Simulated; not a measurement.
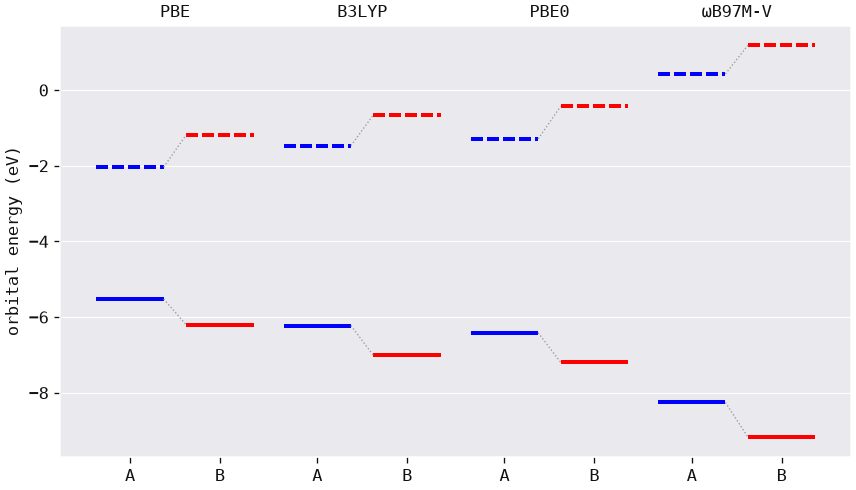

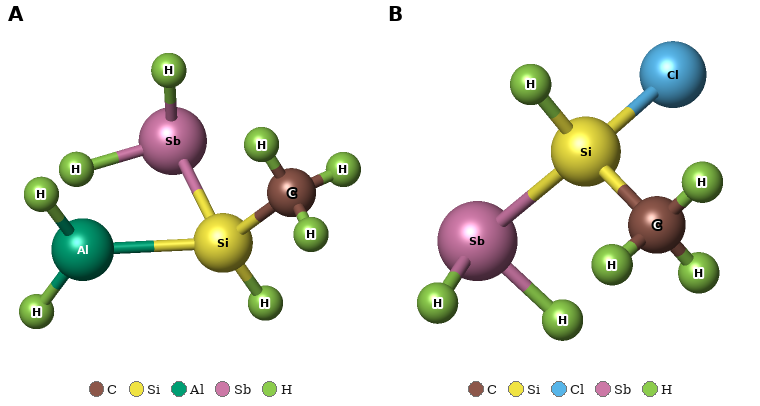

One change: A, CH₈AlSbSi (SMILES C[Si@@H]([AlH2])[SbH2]), becomes B, CH₆ClSbSi (SMILES C[Si@@H](Cl)[SbH2]). AlH₂ on Si is replaced by Cl. HOMO (solid) and LUMO (dashed) computed in def2-TZVPP at PBE0-D4/def2-TZVP geometries, both minima by their frequencies, gas phase. Empty levels above zero depend strongly on the basis.

What does the change do to HOMO and LUMO?

PBE: the HOMO falls by 0.68 eV, the LUMO rises by 0.85 eV, and the separation goes from 3.49 to 5.02 eV. B3LYP: the HOMO falls by 0.79 eV, the LUMO rises by 0.81 eV, and the separation goes from 4.76 to 6.36 eV. PBE0: the HOMO falls by 0.78 eV, the LUMO rises by 0.86 eV, and the separation goes from 5.13 to 6.77 eV. ωB97M-V: the HOMO falls by 0.91 eV, the LUMO rises by 0.76 eV, and the separation goes from 8.68 to 10.36 eV.

Do the functionals agree on the effect?

They agree on the direction for both levels; the HOMO shift lies between −0.91 and −0.68 eV and the LUMO shift between 0.76 and 0.86 eV, while the separations themselves differ by up to 5.3 eV between functionals.

Known limits of this run: core potentials past krypton; spin-orbit coupling is left out, and with Sb it can shift these values.
